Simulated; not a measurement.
# How bonds meet in amorphous HfO₂

Amorphous HfO₂ at 8.55 g/cm³. 84 atoms were held at 3400 K for 0.7 ps with the machine-learned potential MACE-MP-0b2 and cooled to 300 K within 2.7 ps, which gives the atoms little time to settle. After that cell and atoms were relaxed with PBE.

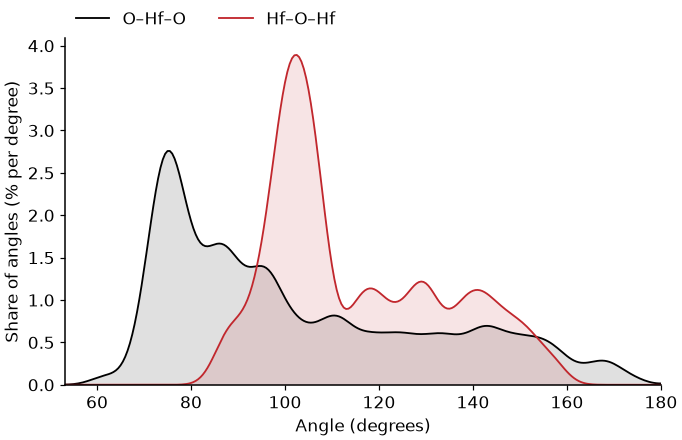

The O–Hf–O angles average 103.0° with a standard deviation of 28.4°; 19 of the 28 Hf atoms have six neighbours, 5 five and 4 seven, counted to 2.7 Å. The Hf–O–Hf angles average 115.0° with a standard deviation of 18.6°. The curves are smoothed by 3°.

Unless a measurement is named, the values are calculated.

Run time: 4.4 min on 4 threads of Arm Neoverse V1, shared host (cell relaxation, PBE, HfO2, 84 atoms, k-mesh 1×1×1, cutoff 420 eV).
